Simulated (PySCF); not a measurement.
**C4H6B2O: NMR shifts and electronic excitations at several levels of theory**

Aim: compute the NMR shifts and electronic excitations of C4H6B2O (`BOBC#CC=C`) at several levels, and see how far they spread and what each costs.

Programs: PySCF 2.14.0, with density-fitted response routines of our own. Each step states its level of theory. These are calculated values for one molecule in the gas phase, unless marked as measured. Atoms count from 0, in the outputs and in this text.

## 1. The starting structure

13 atoms, charge 0, multiplicity 1; geometry from: GFN2-xTB. The atoms were then displaced at random by about 0.01 Å, so the start is not that level's minimum.

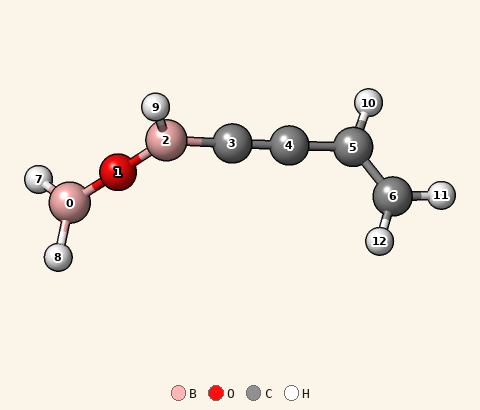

The starting geometry (boron pink, oxygen red, carbon grey, hydrogen white), atoms numbered; sticks join atoms by distance.

## 2. Optimising the geometry at PBE0-D3(BJ)/def2-SVP

Job settings and geometry (Å):

```
{"job": {"xc": "PBE0", "basis": "def2-SVP", "d3": "d3bj", "grid": 1, "shake": 0.01, "kind": "geom"}, "charge": 0, "multiplicity": 1}
B      3.091640     1.581210     0.231610
O      2.246610     0.702570     0.663790
B      1.410510    -0.208660     1.093680
C      0.176660    -0.535250     0.353480
C     -0.892840    -0.831720    -0.216470
C     -2.085280    -1.179500    -0.869840
C     -3.164010    -0.429980    -0.887340
H      3.953740     1.298840    -0.516550
H      2.947380     2.733530     0.597890
H      1.682740    -0.795630     2.107740
H     -2.063950    -2.148340    -1.359530
H     -4.060640    -0.740460    -1.394190
H     -3.236730     0.536490    -0.398340
```

Command:

```bash
> OMP_NUM_THREADS=1 python probes_run.py task.json out
```

One launch serves the whole session: the jobs run in the order shown.

Log:

```text
step   0  E = -280.39638591  max force = 0.063837
step   1  E = -280.40154234  max force = 0.010301
step   2  E = -280.40250035  max force = 0.007813
step   3  E = -280.40357971  max force = 0.006449
step   4  E = -280.40363829  max force = 0.004359
step   5  E = -280.40385244  max force = 0.000663
step   6  E = -280.40386884  max force = 0.000483
step   7  E = -280.40388719  max force = 0.000320
step   8  E = -280.40389935  max force = 0.000513
step   9  E = -280.40390698  max force = 0.000358
optimisation converged
```

It took 60 s on 1 thread of Arm Neoverse V1, shared host; peak memory 0.51 GiB.

Along the way:

| step | energy from step 0 (eV) | largest force component (eV/Å) |
| --- | --- | --- |
| 0 | 0.0000 | 3.2826 |
| 1 | -0.1403 | 0.5297 |
| 2 | -0.1664 | 0.4018 |
| 3 | -0.1958 | 0.3316 |
| 4 | -0.1973 | 0.2241 |
| 5 | -0.2032 | 0.0341 |
| 6 | -0.2036 | 0.0248 |
| 7 | -0.2041 | 0.0165 |
| 8 | -0.2045 | 0.0264 |
| 9 | -0.2047 | 0.0184 |

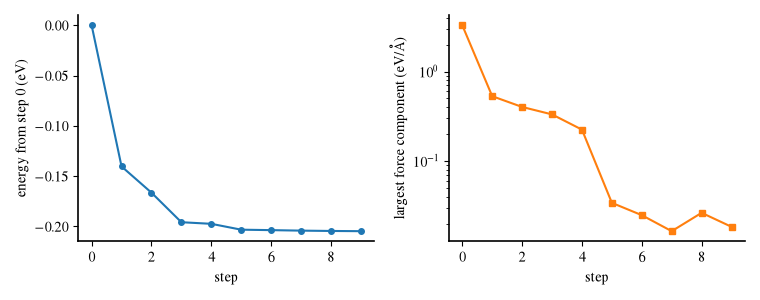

Energy and largest force along the relaxation.

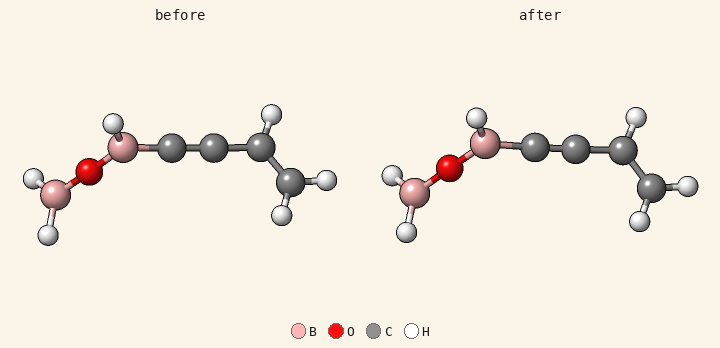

Before and after, at one scale.

Distances of close pairs at the start and the end, largest changes first:

| bond | before (Å) | after (Å) | change (Å) |
| --- | --- | --- | --- |
| B2–C3 | 1.475 | 1.525 | +0.049 |
| B0–O1 | 1.293 | 1.332 | +0.039 |
| B0–H7 | 1.176 | 1.210 | +0.034 |
| O1–B2 | 1.309 | 1.340 | +0.031 |
| C5–C6 | 1.314 | 1.341 | +0.028 |
| C3–C4 | 1.248 | 1.224 | -0.024 |
| C6–H11 | 1.076 | 1.092 | +0.016 |
| C4–C5 | 1.403 | 1.419 | +0.016 |

The final coordinates are the input of the step that follows.

```
                         at the end point                value
  point group (found at 0.08 Å tolerance)                   C1
rotational constants (GHz, main isotopes)  9.928, 0.918, 0.869
                        dipole moment (D)                 1.52
```

## 3. NMR shieldings: PBE0/6-31G*

Job settings and geometry (Å):

```
{"job": {"kind": "nmr", "xc": "PBE0", "basis": "6-31G*", "pop": true}, "charge": 0, "multiplicity": 1}
B      3.140284     1.538759     0.360363
O      2.278190     0.604818     0.758493
B      1.402051    -0.331841     1.146114
C      0.123344    -0.575486     0.352576
C     -0.921603    -0.810479    -0.239298
C     -2.124987    -1.109335    -0.930313
C     -3.173082    -0.278101    -1.028625
H      4.023113     1.222481    -0.404822
H      3.012590     2.666284     0.781438
H      1.654083    -0.974413     2.139207
H     -2.174269    -2.102962    -1.392590
H     -4.075463    -0.583627    -1.562509
H     -3.159312     0.716256    -0.575876
```

With the program's defaults for keys left out, this is: GIAO PBE0/6-31G* NMR shielding, non-relativistic, gas phase.

Log:

```text
coarse grid: 11328 points
cycle   1  E = -280.5689648184  dE =  7.891e-01  |g| = 6.036e-01  |ddm| = 3.678e+00
cycle   2  E = -280.4388772349  dE =  1.301e-01  |g| = 1.010e+00  |ddm| = 1.145e+00
cycle   3  E = -280.6408199280  dE = -2.019e-01  |g| = 1.519e-01  |ddm| = 7.709e-01
cycle   4  E = -280.6457109249  dE = -4.891e-03  |g| = 7.174e-02  |ddm| = 1.893e-01
cycle   5  E = -280.6468260675  dE = -1.115e-03  |g| = 3.246e-02  |ddm| = 7.789e-02
cycle   6  E = -280.6470878778  dE = -2.618e-04  |g| = 2.698e-03  |ddm| = 2.732e-02
cycle   7  E = -280.6470896582  dE = -1.780e-06  |g| = 1.030e-03  |ddm| = 3.827e-03
final grid: 110688 points
cycle   8  E = -280.5945802582  dE = -2.206e-05  |g| = 7.111e-03  |ddm| = 2.698e-02
cycle   9  E = -280.5945691367  dE =  1.112e-05  |g| = 1.065e-02  |ddm| = 1.330e-02
cycle  10  E = -280.5945920700  dE = -2.293e-05  |g| = 1.685e-03  |ddm| = 8.015e-03
cycle  11  E = -280.5945927050  dE = -6.350e-07  |g| = 5.941e-04  |ddm| = 1.791e-03
cycle  12  E = -280.5945927912  dE = -8.618e-08  |g| = 1.350e-04  |ddm| = 5.487e-04
cycle  13  E = -280.5945927955  dE = -4.290e-09  |g| = 2.842e-05  |ddm| = 1.342e-04
cycle  14  E = -280.5945927957  dE = -2.150e-10  |g| = 1.067e-05  |ddm| = 3.959e-05
converged SCF energy = -280.5945927957

GIAO shielding tensors (ppm)
atom      isotropic    diamagn.    paramagn.     s11        s22        s33       span
  0 B       71.740     198.592    -126.852     30.401     71.485    113.333     82.931
  1 O       42.279     385.897    -343.619    -88.511     95.552    119.795    208.306
  2 B       82.045     204.142    -122.098     51.916     80.348    113.870     61.954
  3 C      101.456     266.279    -164.823     37.377     44.603    222.387    185.011
  4 C       90.316     253.573    -163.256      8.820     24.224    237.906    229.086
  5 C       81.814     262.768    -180.955    -19.570     94.262    170.749    190.319
  6 C       68.722     256.357    -187.635    -42.393     75.130    173.428    215.821
  7 H       26.234      29.515      -3.282     25.847     26.089     26.766      0.919
  8 H       26.222      30.139      -3.918     25.838     26.114     26.713      0.874
  9 H       26.643      29.097      -2.454     25.091     25.967     28.871      3.780
 10 H       26.039      28.270      -2.232     23.840     25.977     28.299      4.458
 11 H       26.320      27.020      -0.700     23.474     26.113     29.373      5.899
 12 H       26.207      32.478      -6.271     22.686     25.840     30.093      7.407
```

Run time: 9.4 s. Hardware: 1 thread of Arm Neoverse V1, shared host; peak memory 0.57 GiB.

The references, computed at this level on geometries of the same kind, shield at (ppm): 1H TMS 31.96, 13C TMS 194.1, 17O H2O 324.2, 11B BF3·OEt2 112.3. Their shielding less the atom's gives the shift. The references are single molecules in the gas phase, so shifts against H2O, NH3, PH3, H3PO4 or CFCl3 are not on the usual liquid scales and can be off by tens of ppm. Atoms listed in one row are averaged.

| atoms | environment | σ (ppm) | δ (ppm) |
| --- | --- | --- | --- |
| C6 | terminal =CH2 carbon | 68.7 | 125.4 |
| C5 | alkene CH | 81.8 | 112.3 |
| C4 | alkyne carbon | 90.3 | 103.8 |
| C3 | alkyne carbon | 101.5 | 92.7 |
| H10 | hydrogen on an alkene CH | 26.04 | 5.92 |
| H12 | hydrogen on a terminal =CH2 carbon | 26.21 | 5.76 |
| H7, H8 | hydrogen on a boron bonded to O | 26.23 | 5.74 |
| H11 | hydrogen on a terminal =CH2 carbon | 26.32 | 5.64 |
| H9 | hydrogen on a boron bonded to C, O | 26.64 | 5.32 |
| B0 | boron bonded to O, 2 H | 71.7 | 40.5 |
| B2 | boron bonded to C, O, H | 82.0 | 30.2 |
| O1 | oxygen bonded to 2 B | 42.3 | 281.9 |

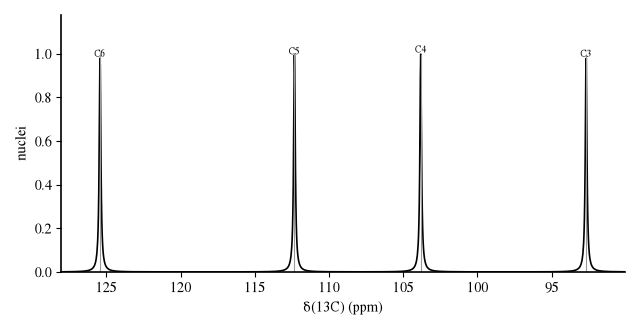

13C lines at the computed shifts, without couplings. Lines are broadened to a width of 0.13 ppm (Lorentzian).

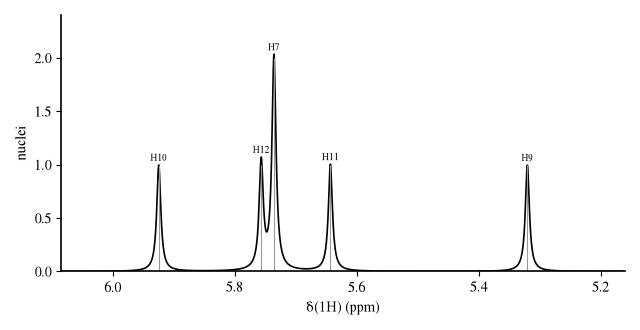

1H lines at the computed shifts, without couplings. Lines are broadened to a width of 0.01 ppm (Lorentzian).

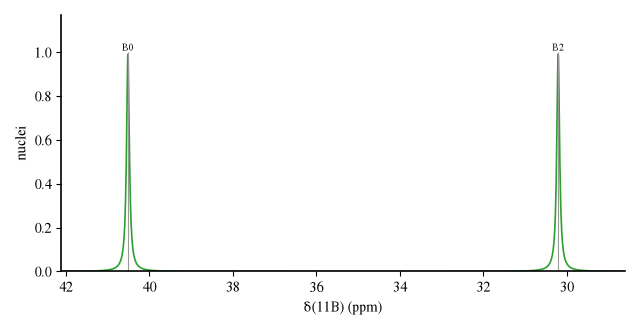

11B lines at the computed shifts, without couplings. Lines are broadened to a width of 0.08 ppm (Lorentzian).

Charges from the same density, by scheme (e):

```
atoms  Mulliken    IAO  Hirshfeld  ESP fit
   B0      0.16   0.18       0.18     0.27
   O1     -0.22  -0.32      -0.14    -0.14
   B2      0.15   0.26       0.20     0.30
   C3     -0.25  -0.18      -0.13    -0.23
   C4      0.22   0.02      -0.02     0.01
   C5     -0.22  -0.15      -0.03    -0.06
   C6     -0.36  -0.27      -0.07    -0.40
```

ESP fit charges:

B0 0.27; O1 -0.14; B2 0.30; C3 -0.23; C4 0.01; C5 -0.06; C6 -0.40; H7 -0.10; H8 -0.10; H9 -0.09; H10 0.16; H11 0.18; H12 0.21

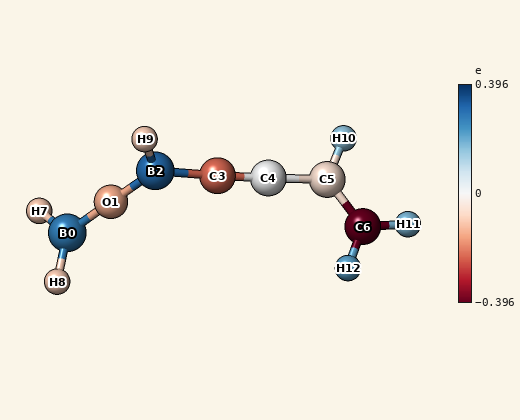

ESP fit charges, as colours on the atoms.

Mayer bond orders: B0–O1 1.29, O1–B2 1.21, B2–C3 1.10, C3–C4 2.35, C4–C5 1.17, C5–C6 1.83.

## 4. NMR shieldings: PBE0/6-311+G(2d,p)

Same as in step 3 but for these lines:

```diff
@@ -1,2 +1,2 @@
-{"job": {"kind": "nmr", "xc": "PBE0", "basis": "6-31G*", "pop": true}, "charge": 0, "multiplicity": 1}
+{"job": {"kind": "nmr", "xc": "PBE0", "basis": "6-311+G(2d,p)", "pop": true}, "charge": 0, "multiplicity": 1}
 B      3.140284     1.538759     0.360363
```

With the program's defaults for keys left out, this is: GIAO PBE0/6-311+G(2d,p) NMR shielding, non-relativistic, gas phase.

Log:

```text
coarse grid: 11328 points
cycle   1  E = -280.5968808804  dE =  7.950e-01  |g| = 6.414e-01  |ddm| = 4.198e+01
cycle   2  E = -280.4440034359  dE =  1.529e-01  |g| = 1.099e+00  |ddm| = 1.242e+00
cycle   3  E = -280.6721005094  dE = -2.281e-01  |g| = 1.563e-01  |ddm| = 8.314e-01
cycle   4  E = -280.6768530539  dE = -4.753e-03  |g| = 7.760e-02  |ddm| = 1.611e-01
cycle   5  E = -280.6780655976  dE = -1.213e-03  |g| = 3.959e-02  |ddm| = 6.389e-02
cycle   6  E = -280.6784395822  dE = -3.740e-04  |g| = 3.111e-03  |ddm| = 3.189e-02
cycle   7  E = -280.6784417806  dE = -2.198e-06  |g| = 1.295e-03  |ddm| = 5.577e-03
final grid: 110688 points
cycle   8  E = -280.6763745943  dE = -4.280e-05  |g| = 8.289e-03  |ddm| = 8.690e-02
cycle   9  E = -280.6763574418  dE =  1.715e-05  |g| = 1.285e-02  |ddm| = 1.613e-02
cycle  10  E = -280.6763876719  dE = -3.023e-05  |g| = 1.689e-03  |ddm| = 8.627e-03
cycle  11  E = -280.6763882451  dE = -5.732e-07  |g| = 6.531e-04  |ddm| = 2.097e-03
cycle  12  E = -280.6763883373  dE = -9.227e-08  |g| = 2.312e-04  |ddm| = 4.816e-04
cycle  13  E = -280.6763883508  dE = -1.343e-08  |g| = 3.752e-05  |ddm| = 1.769e-04
cycle  14  E = -280.6763883512  dE = -3.974e-10  |g| = 1.131e-05  |ddm| = 5.274e-05
converged SCF energy = -280.6763883512

GIAO shielding tensors (ppm)
atom      isotropic    diamagn.    paramagn.     s11        s22        s33       span
  0 B       61.309     185.965    -124.657     15.700     59.740    108.486     92.786
  1 O        8.878     398.953    -390.075   -128.469     63.810     91.293    219.762
  2 B       73.190     189.959    -116.769     40.406     69.303    109.862     69.456
  3 C       84.104     260.490    -176.386     14.138     20.246    217.928    203.790
  4 C       72.077     271.004    -198.927    -18.270     -0.619    235.120    253.390
  5 C       63.554     261.668    -198.113    -48.760     77.828    161.595    210.355
  6 C       52.798     257.635    -204.838    -70.655     61.345    167.703    238.358
  7 H       25.906      28.281      -2.376     25.459     25.818     26.440      0.981
  8 H       25.888      28.283      -2.395     25.461     25.799     26.403      0.943
  9 H       26.171      28.514      -2.343     24.378     25.641     28.493      4.115
 10 H       25.256      30.089      -4.833     23.088     24.927     27.752      4.664
 11 H       25.730      27.337      -1.607     22.728     25.572     28.890      6.161
 12 H       25.533      34.272      -8.740     21.857     25.362     29.380      7.523
```

It took 28 s on 1 thread of Arm Neoverse V1, shared host; peak memory 0.95 GiB.

In short: δ C6 133.6, C5 122.9, C4 114.4, C3 102.3, H10 6.25, H12 5.98 ppm.

## 5. Nuclear shieldings: PBE0/def2-SVP

Same as in step 4 but for these lines:

```diff
@@ -1,2 +1,2 @@
-{"job": {"kind": "nmr", "xc": "PBE0", "basis": "6-311+G(2d,p)", "pop": true}, "charge": 0, "multiplicity": 1}
+{"job": {"kind": "nmr", "xc": "PBE0", "basis": "def2-SVP", "pop": true}, "charge": 0, "multiplicity": 1}
 B      3.140284     1.538759     0.360363
```

Level: GIAO PBE0/def2-SVP NMR shielding, non-relativistic, gas phase.

Log:

```text
coarse grid: 11328 points
cycle   1  E = -280.2722414337  dE =  7.364e-01  |g| = 5.825e-01  |ddm| = 4.029e+00
cycle   2  E = -280.1414713348  dE =  1.308e-01  |g| = 9.985e-01  |ddm| = 1.166e+00
cycle   3  E = -280.3388432213  dE = -1.974e-01  |g| = 1.397e-01  |ddm| = 7.755e-01
cycle   4  E = -280.3428718959  dE = -4.029e-03  |g| = 7.109e-02  |ddm| = 1.715e-01
cycle   5  E = -280.3439892001  dE = -1.117e-03  |g| = 3.115e-02  |ddm| = 7.377e-02
cycle   6  E = -280.3442305658  dE = -2.414e-04  |g| = 2.498e-03  |ddm| = 2.857e-02
cycle   7  E = -280.3442320923  dE = -1.527e-06  |g| = 1.007e-03  |ddm| = 4.056e-03
final grid: 110688 points
cycle   8  E = -280.3962269039  dE = -2.452e-05  |g| = 7.486e-03  |ddm| = 2.731e-02
cycle   9  E = -280.3962116055  dE =  1.530e-05  |g| = 1.184e-02  |ddm| = 1.443e-02
cycle  10  E = -280.3962393212  dE = -2.772e-05  |g| = 1.435e-03  |ddm| = 8.842e-03
cycle  11  E = -280.3962397920  dE = -4.708e-07  |g| = 5.449e-04  |ddm| = 1.628e-03
cycle  12  E = -280.3962398644  dE = -7.237e-08  |g| = 1.330e-04  |ddm| = 5.094e-04
cycle  13  E = -280.3962398686  dE = -4.231e-09  |g| = 2.888e-05  |ddm| = 1.278e-04
cycle  14  E = -280.3962398688  dE = -2.236e-10  |g| = 1.082e-05  |ddm| = 4.219e-05
converged SCF energy = -280.3962398688

GIAO shielding tensors (ppm)
atom      isotropic    diamagn.    paramagn.     s11        s22        s33       span
  0 B       67.750     199.428    -131.679     25.176     64.993    113.079     87.903
  1 O       33.935     379.809    -345.873   -108.047     91.220    118.633    226.680
  2 B       78.014     206.833    -128.819     45.925     74.484    113.633     67.708
  3 C       96.701     265.112    -168.411     32.029     37.930    220.144    188.115
  4 C       84.611     258.082    -173.471      1.493     16.748    235.591    234.098
  5 C       76.904     257.293    -180.390    -29.326     87.790    172.247    201.574
  6 C       64.718     252.721    -188.003    -51.505     69.015    176.644    228.149
  7 H       25.806      29.570      -3.764     25.363     25.781     26.273      0.910
  8 H       25.792      30.284      -4.493     25.363     25.795     26.217      0.854
  9 H       26.208      29.460      -3.251     24.514     25.440     28.671      4.157
 10 H       25.405      28.396      -2.990     23.045     25.239     27.932      4.886
 11 H       25.718      26.588      -0.870     22.650     25.613     28.891      6.241
 12 H       25.553      33.201      -7.648     21.804     25.269     29.584      7.780
```

Run time: 11 s. Hardware: 1 thread of Arm Neoverse V1, shared host; peak memory 0.67 GiB.

This run: δ C6 129.0, C5 116.8, C4 109.1, C3 97.0, H10 5.94, H12 5.79 ppm.

## 6. Nuclear shieldings: PBE0/def2-TZVP

Same as in step 5 but for these lines:

```diff
@@ -1,2 +1,2 @@
-{"job": {"kind": "nmr", "xc": "PBE0", "basis": "def2-SVP", "pop": true}, "charge": 0, "multiplicity": 1}
+{"job": {"kind": "nmr", "xc": "PBE0", "basis": "def2-TZVP", "pop": true}, "charge": 0, "multiplicity": 1}
 B      3.140284     1.538759     0.360363
```

With the program's defaults for keys left out, this is: GIAO PBE0/def2-TZVP NMR shielding, non-relativistic, gas phase.

Log:

```text
coarse grid: 11328 points
cycle   1  E = -280.6263269064  dE =  7.868e-01  |g| = 6.553e-01  |ddm| = 3.747e+00
cycle   2  E = -280.4750335161  dE =  1.513e-01  |g| = 1.104e+00  |ddm| = 1.080e+00
cycle   3  E = -280.7033236563  dE = -2.283e-01  |g| = 1.635e-01  |ddm| = 6.166e-01
cycle   4  E = -280.7084598313  dE = -5.136e-03  |g| = 7.978e-02  |ddm| = 1.574e-01
cycle   5  E = -280.7097298461  dE = -1.270e-03  |g| = 4.104e-02  |ddm| = 6.478e-02
cycle   6  E = -280.7101314537  dE = -4.016e-04  |g| = 3.218e-03  |ddm| = 2.909e-02
cycle   7  E = -280.7101338243  dE = -2.371e-06  |g| = 1.323e-03  |ddm| = 5.160e-03
final grid: 110688 points
cycle   8  E = -280.7010100085  dE = -6.821e-05  |g| = 7.875e-03  |ddm| = 1.653e-01
cycle   9  E = -280.7009959702  dE =  1.404e-05  |g| = 1.190e-02  |ddm| = 1.388e-02
cycle  10  E = -280.7010221781  dE = -2.621e-05  |g| = 1.734e-03  |ddm| = 6.585e-03
cycle  11  E = -280.7010227675  dE = -5.894e-07  |g| = 6.631e-04  |ddm| = 1.625e-03
cycle  12  E = -280.7010228593  dE = -9.185e-08  |g| = 2.639e-04  |ddm| = 5.083e-04
cycle  13  E = -280.7010228763  dE = -1.699e-08  |g| = 4.157e-05  |ddm| = 1.960e-04
cycle  14  E = -280.7010228768  dE = -4.890e-10  |g| = 1.135e-05  |ddm| = 4.516e-05
converged SCF energy = -280.7010228768

GIAO shielding tensors (ppm)
atom      isotropic    diamagn.    paramagn.     s11        s22        s33       span
  0 B       60.753     201.207    -140.455     14.563     59.521    108.174     93.612
  1 O        7.050     378.324    -371.274   -132.136     62.213     91.073    223.209
  2 B       72.855     201.732    -128.878     39.486     69.293    109.786     70.300
  3 C       83.606     273.065    -189.459     13.714     19.805    217.300    203.586
  4 C       72.082     259.726    -187.644    -18.742      0.060    234.927    253.669
  5 C       62.612     253.404    -190.792    -50.868     77.201    161.504    212.371
  6 C       51.969     254.961    -202.992    -72.575     60.963    167.520    240.095
  7 H       25.865      29.225      -3.359     25.394     25.782     26.420      1.026
  8 H       25.848      29.880      -4.032     25.405     25.749     26.390      0.985
  9 H       26.121      28.094      -1.972     24.349     25.548     28.467      4.118
 10 H       25.249      29.561      -4.312     23.133     24.822     27.793      4.660
 11 H       25.689      28.191      -2.503     22.613     25.565     28.888      6.275
 12 H       25.516      32.505      -6.989     21.757     25.338     29.453      7.696
```

It took 34 s on 1 thread of Arm Neoverse V1, shared host; peak memory 1 GiB.

Key values: δ C6 134.7, C5 124.0, C4 114.6, C3 103.0, H10 6.23, H12 5.96 ppm.

## 7. Shielding tensors: PBE0/cc-pVDZ

Same as in step 6 but for these lines:

```diff
@@ -1,2 +1,2 @@
-{"job": {"kind": "nmr", "xc": "PBE0", "basis": "def2-TZVP", "pop": true}, "charge": 0, "multiplicity": 1}
+{"job": {"kind": "nmr", "xc": "PBE0", "basis": "cc-pVDZ", "pop": true}, "charge": 0, "multiplicity": 1}
 B      3.140284     1.538759     0.360363
```

Level: GIAO PBE0/cc-pVDZ NMR shielding, non-relativistic, gas phase.

Log:

```text
coarse grid: 11328 points
cycle   1  E = -280.5254920426  dE =  8.301e-01  |g| = 5.841e-01  |ddm| = 7.558e+00
cycle   2  E = -280.3916717242  dE =  1.338e-01  |g| = 1.010e+00  |ddm| = 1.982e+00
cycle   3  E = -280.5927016426  dE = -2.010e-01  |g| = 1.399e-01  |ddm| = 1.168e+00
cycle   4  E = -280.5968305906  dE = -4.129e-03  |g| = 6.972e-02  |ddm| = 2.850e-01
cycle   5  E = -280.5978872801  dE = -1.057e-03  |g| = 3.188e-02  |ddm| = 1.153e-01
cycle   6  E = -280.5981402337  dE = -2.530e-04  |g| = 2.526e-03  |ddm| = 4.567e-02
cycle   7  E = -280.5981418054  dE = -1.572e-06  |g| = 1.038e-03  |ddm| = 6.758e-03
final grid: 110688 points
cycle   8  E = -280.6123878068  dE = -2.510e-05  |g| = 7.077e-03  |ddm| = 6.150e-02
cycle   9  E = -280.6123769875  dE =  1.082e-05  |g| = 1.055e-02  |ddm| = 2.627e-02
cycle  10  E = -280.6123996752  dE = -2.269e-05  |g| = 1.737e-03  |ddm| = 1.411e-02
cycle  11  E = -280.6124003578  dE = -6.826e-07  |g| = 5.480e-04  |ddm| = 3.106e-03
cycle  12  E = -280.6124004295  dE = -7.169e-08  |g| = 1.444e-04  |ddm| = 8.029e-04
cycle  13  E = -280.6124004346  dE = -5.132e-09  |g| = 2.744e-05  |ddm| = 2.464e-04
cycle  14  E = -280.6124004348  dE = -2.165e-10  |g| = 9.562e-06  |ddm| = 6.640e-05
converged SCF energy = -280.6124004348

GIAO shielding tensors (ppm)
atom      isotropic    diamagn.    paramagn.     s11        s22        s33       span
  0 B       71.165     200.965    -129.800     28.805     68.877    115.813     87.007
  1 O       29.358     370.680    -341.322   -112.387     85.748    114.715    227.102
  2 B       81.470     209.128    -127.658     49.888     78.142    116.381     66.492
  3 C       99.871     266.236    -166.365     36.345     41.548    221.720    185.376
  4 C       87.741     253.156    -165.415      4.336     22.269    236.617    232.281
  5 C       78.991     261.905    -182.914    -26.433     90.610    172.796    199.229
  6 C       66.633     253.959    -187.327    -49.130     73.663    175.364    224.494
  7 H       25.636      29.833      -4.197     25.163     25.661     26.084      0.921
  8 H       25.621      30.485      -4.864     25.165     25.671     26.028      0.863
  9 H       26.040      29.281      -3.241     24.243     25.377     28.502      4.259
 10 H       25.291      29.038      -3.747     23.005     25.083     27.785      4.780
 11 H       25.575      26.199      -0.625     22.448     25.499     28.777      6.329
 12 H       25.410      33.958      -8.548     21.613     25.188     29.430      7.818
```

Run time: 13 s. Hardware: 1 thread of Arm Neoverse V1, shared host; peak memory 0.67 GiB.

Key values: δ C6 130.1, C5 117.8, C4 109.0, C3 96.9, H10 6.00, H12 5.88 ppm.

(Part 1 of 2 ends here.)
